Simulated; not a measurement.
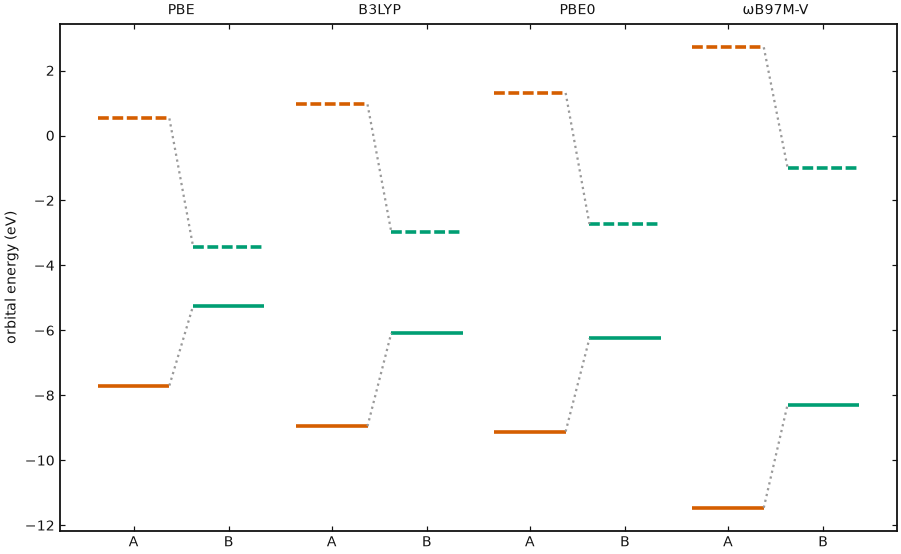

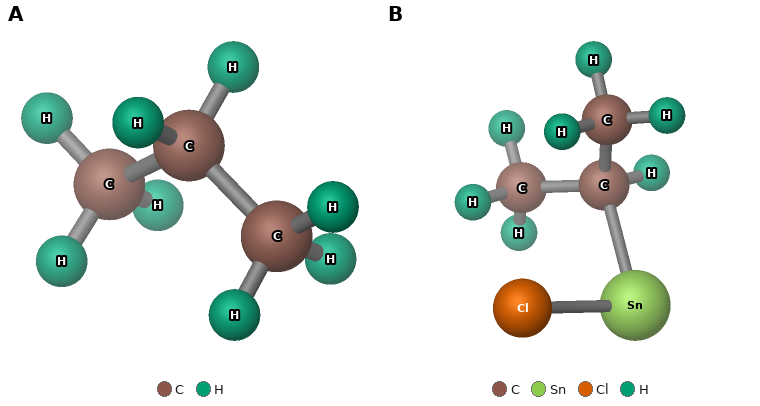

One change: A, C₃H₈ (SMILES CCC), becomes B, C₃H₇ClSn (SMILES C[CH](C)[Sn][Cl]). H on C is replaced by SnCl (bound through Sn). HOMO (solid) and LUMO (dashed) computed in def2-TZVPP at PBE0-D4/def2-TZVP geometries, both minima by their frequencies, gas phase. Empty levels above zero depend strongly on the basis.

What does the change do to HOMO and LUMO?

PBE: the HOMO rises by 2.46 eV, the LUMO falls by 3.95 eV, and the separation goes from 8.22 to 1.81 eV. B3LYP: the HOMO rises by 2.87 eV, the LUMO falls by 3.93 eV, and the separation goes from 9.91 to 3.11 eV. PBE0: the HOMO rises by 2.87 eV, the LUMO falls by 4.03 eV, and the separation goes from 10.42 to 3.53 eV. ωB97M-V: the HOMO rises by 3.17 eV, the LUMO falls by 3.70 eV, and the separation goes from 14.17 to 7.30 eV.

Do the functionals agree on the effect?

They agree on the direction for both levels; the HOMO shift lies between 2.46 and 3.17 eV and the LUMO shift between −4.03 and −3.70 eV, while the separations themselves differ by up to 6.0 eV between functionals.

Known limits of this run: core potentials past krypton; spin-orbit coupling is left out, and with Sn it can shift these values; one conformer of each flexible molecule.
